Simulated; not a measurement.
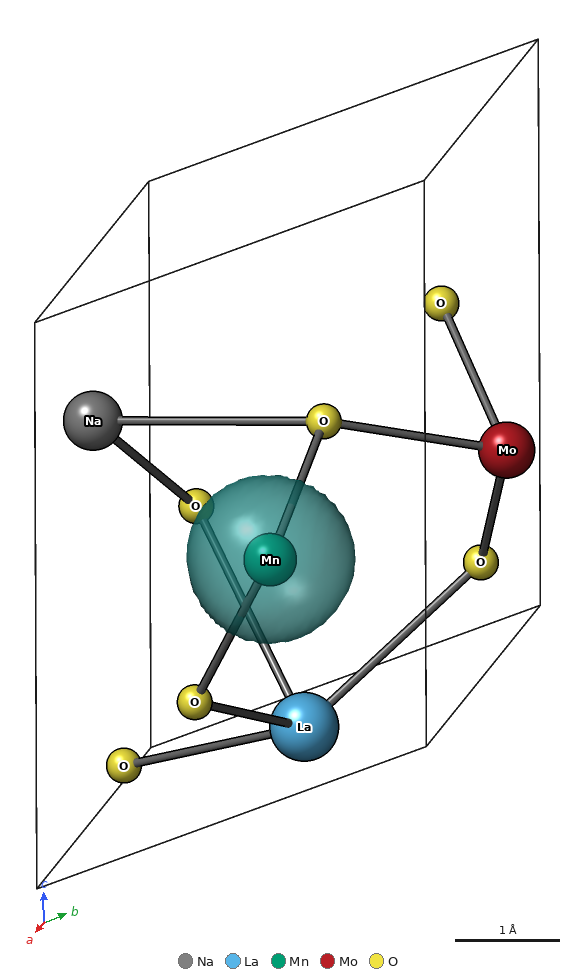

Figure 1: NaLaMnMoO$_{6}$. Isosurfaces of the spin density at +0.4 (teal) and −0.4 e/Å³ (pink), seen slightly off an axis. Sticks mark near contacts.

Space group P1; a generated structure, not necessarily the stable one; not relaxed (largest force 1.2 eV/Å); computed pressure about −4 GPa in this cell; spin-polarised.

Theory: Kohn-Sham DFT of a periodic cell, PBE0, built-in PAW.

### Describe the spin distribution.

The largest spin moments sit on Mn: +4.1 μB in one cell of 10 atoms, with smaller moments on other sites: Mo (up to +0.05 μB): parallel main moments, as the calculation's own cell holds one site of this kind. The cell of the calculation (10 atoms) carries 5.0 μB of net spin moment. Only one sign reaches the isovalue.

Cost: the PBE0 single point behind this (10 atoms in its input) took 2.4 min of wall time on 8 threads of Arm Neoverse V1, with a peak memory of 2.6 GiB. The host was shared, so the time is rough. The program was a development build.
